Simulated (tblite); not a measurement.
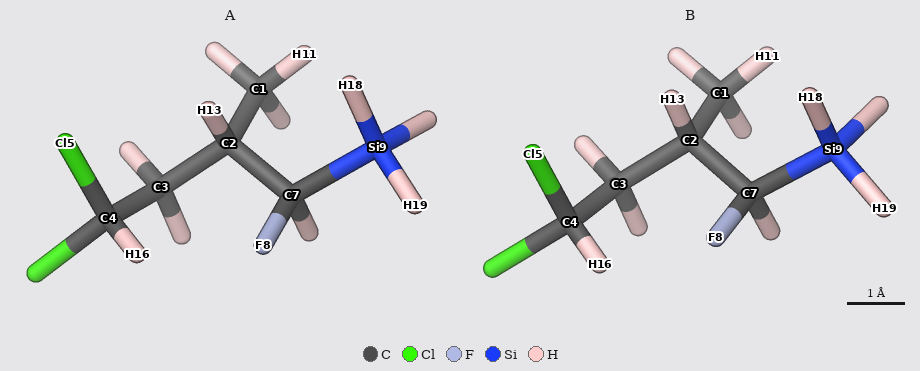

Two geometries of C$_{5}$H$_{11}$Cl$_{2}$FSi, drawn at one scale. One is the start of a relaxation, the other its converged end. The picture is a stick view, seen from a free direction.

The calculation used tblite, GFN2-xTB geometry optimisation, gas phase. 

Q: Which one is relaxed?

A: Structure A is the relaxed one. The atom that moves furthest after the best rigid fit is an H atom (0.41 Å). By element the largest moves are H 0.41 Å, Cl 0.37 Å, F 0.19 Å, C 0.19 Å, Si 0.13 Å. Some distances before and after: C–Si 1.873 → 1.928 Å, C–F 1.367 → 1.397 Å, H–Si 1.488 → 1.459 Å, C–C 1.564 → 1.540 Å. Bond angles that change, for instance: C–Si–H 111.2° → 106.2°, H–Si–H 107.5° → 111.4°, H–Si–H 107.6° → 111.2°. The energy falls by 0.192 eV in 79 geometry steps. Cost: 0.83 s on 1 thread of Arm Neoverse V1, on a shared host.
